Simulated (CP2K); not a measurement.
**C8H18 (2,2,4-trimethylpentane) in CP2K**

Wanted: energy and forces of C8H18 (2,2,4-trimethylpentane).

The results are computed with CP2K 2026.2.

3 further runs of the same task are left out: 2 that didn't finish, 1 set aside as unsound or not needed.

**1. The structure to begin with**

The species is C8H18 (26 atoms), meant as a singlet with charge 0. As SMILES, `CC(C)CC(C)(C)C`. The coordinates come from a PBE0-D4/def2-TZVP relaxation. This is one conformer, not always the lowest.

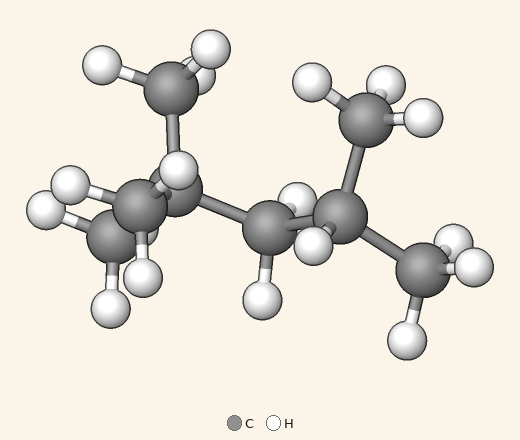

Viewed from a chosen angle; carbon grey, hydrogen white.

**2. The job**

The input, mol.inp:

```
&GLOBAL
   PROJECT mol
   RUN_TYPE ENERGY_FORCE
   PRINT_LEVEL MEDIUM
&END
&FORCE_EVAL
   METHOD QS
   &DFT
      &QS
         METHOD XTB
         EPS_DEFAULT 1.0E-10
         &XTB
            GFN_TYPE TBLITE
            &TBLITE
               METHOD GFN2
            &END
            CHECK_ATOMIC_CHARGES F
         &END
      &END
      &POISSON
         PERIODIC NONE
         POISSON_SOLVER ANALYTIC
      &END
      &SCF
         SCF_GUESS ATOMIC
         EPS_SCF 1.0E-07
         MAX_SCF 150
         ADDED_MOS 8
         &DIAGONALIZATION
            ALGORITHM STANDARD
         &END
         &MIXING
            METHOD DIRECT_P_MIXING
            ALPHA 0.4
         &END
         &SMEAR ON
            METHOD FERMI_DIRAC
            ELECTRONIC_TEMPERATURE [K] 300
         &END
      &END
      ! extra output
      &PRINT
         &MOMENTS
            PERIODIC F
            REFERENCE COM
            MAX_MOMENT 1
         &END
         &MO ON
            ENERGIES T
            OCCUPATION_NUMBERS T
            NDIGITS 6
            &EACH
               QS_SCF 0
            &END
            ADD_LAST NUMERIC
         &END
         &HIRSHFELD OFF
         &END
      &END
   &END
   ! atoms, cell and kinds
   &SUBSYS
      &CELL
         ABC [Ang] 20.2 22.4 21.1
         PERIODIC NONE
      &END
      &COORD
         C     -0.263700    -1.203200    -1.847000
         C      0.299700    -1.401500    -0.446400
         C      0.035800    -2.829600     0.016500
         C     -0.243800    -0.434400     0.606700
         C      0.012600     1.079700     0.477600
         C     -0.954700     1.748300    -0.499000
         C     -0.223700     1.696600     1.856700
         C      1.451200     1.361600     0.054900
         H      0.065800    -0.268100    -2.301100
         H     -1.358200    -1.202300    -1.833300
         H      0.058200    -2.014500    -2.505600
         H      1.387500    -1.269800    -0.498700
         H      0.464200    -3.015900     1.004700
         H     -1.040000    -3.023600     0.079500
         H      0.462900    -3.556700    -0.678900
         H     -1.327000    -0.592000     0.700000
         H      0.182600    -0.750800     1.566600
         H     -1.991800     1.559100    -0.207600
         H     -0.802800     2.831700    -0.499400
         H     -0.827400     1.398800    -1.523200
         H     -1.234300     1.478500     2.214600
         H     -0.107400     2.783600     1.824400
         H      0.484200     1.302800     2.591300
         H      1.649900     2.437000     0.069300
         H      2.163300     0.882600     0.733500
         H      1.656900     1.001900    -0.956000
      &END
      &TOPOLOGY
         &CENTER_COORDINATES
         &END
      &END
   &END
   ! extra output
   &PRINT
      &FORCES ON
      &END
   &END
&END
```

Launch:

```console
OMP_NUM_THREADS=1 cp2k.psmp -i mol.inp -o mol.out
```

Standard output:

```text
*******************************************************************************
 *   ___                                                                       *
 *  /   \                                                                      *
 * [ABORT]                                                                     *
 *  \___/                            Unknown unit: Ang                         *
 *    |                                                                        *
 *  O/|                                                                        *
 * /| |                                                                        *
 * / \                                                   common/cp_units.F:384 *
 *******************************************************************************

 ===== Routine Calling Stack =====

            6 val_create_parsing
            5 section_vals_parse
            4 section_vals_parse
            3 section_vals_parse
            2 section_vals_parse
            1 read_input

Program received signal SIGABRT: Process abort signal.

Backtrace for this error:
#0  0x4f4b1e01f957 in ???
#1  0x4f4b3e8d4cac in __pthread_kill_implementation
#2  0x4f4b3e87bfb7 in raise
#3  0x4f4b3e865d37 in abort
#4  0x4f4b1e6f2d83 in ???
#5  0x4f4b1e6f4297 in ???
#6  0x4f4b1e6f4497 in ???
#7  0x4f4b1e729b03 in ???
#8  0x4f4b1e8609a7 in ???
#9  0x4f4b1e861aab in ???
#10  0x4f4b1e86367b in ???
#11  0x4f4b1e8638f7 in ???
#12  0x4f4b1e8638f7 in ???
#13  0x4f4b1e8638f7 in ???
#14  0x4f4b1e139807 in ???
#15  0x4f4b1e9a4e8b in ???
#16  0x4f4b1e9a9d0b in ???
#17  0x4f4b1e0c0db3 in ???
#18  0x4f4b1e0bef13 in ???
#19  0x4f4b3e866573 in __libc_start_call_main
#20  0x4f4b3e866657 in __libc_start_main_impl
#21  0x4f4b1e0bf06f in ???
#22  0xffffffffffffffff in ???
```

It took 0.2 s on 1 thread of Arm Neoverse V1, shared host.

**3. Reading the log**

The input was rejected.

The log says `\___/                            Unknown unit: Ang`. Cause: the input holds a word that the program doesn't know.
